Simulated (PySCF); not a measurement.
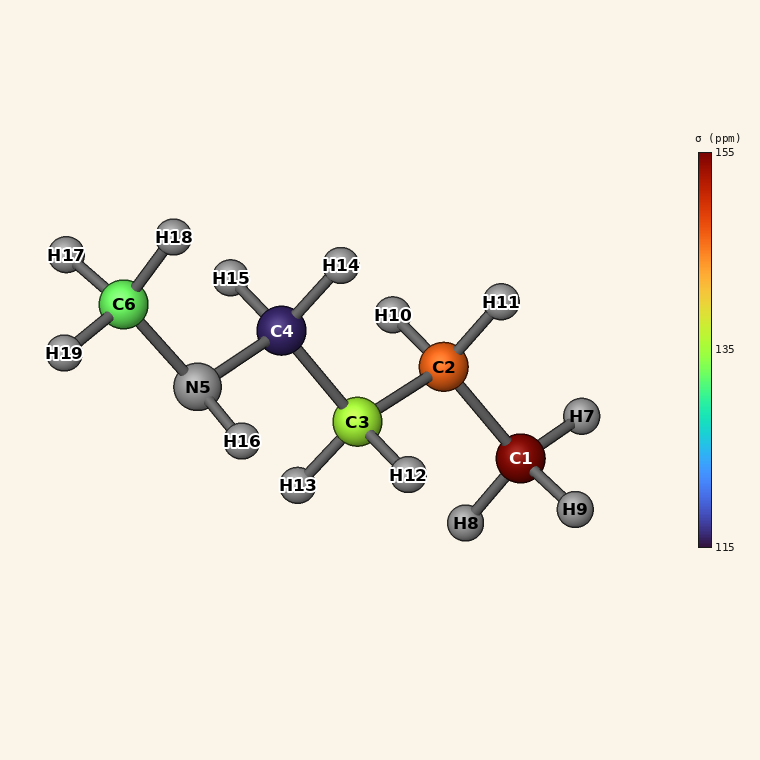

Atoms are coloured by their isotropic NMR shieldings (C only, the others grey). The geometry was computed by an optimisation with PBE0-D3(BJ)/def2-SVP. No frequency run is at hand to confirm it as a minimum. Properties computed with GIAO WP04/pcSseg-1 NMR shielding, non-relativistic, gas phase (PySCF 2.14.0).

**Which C atom is the most shielded (lowest chemical shift)?**

C1 (154.3 ppm).

**Which C atom is the least shielded (highest chemical shift)?**

C4 (116.1 ppm).

**How wide is the range of C shifts?**

38.2 ppm.

List the isotropic NMR shieldings of the C atoms.

```json
{"atom": "C1", "σ (ppm)": "154.3"}
{"atom": "C2", "σ (ppm)": "146.3"}
{"atom": "C3", "σ (ppm)": "135.4"}
{"atom": "C4", "σ (ppm)": "116.1"}
{"atom": "C6", "σ (ppm)": "132.6"}
```

The WP04/pcSseg-1 NMR shielding run behind this (19 atoms in its input) took 36 s of wall time on one thread (processor not recorded).
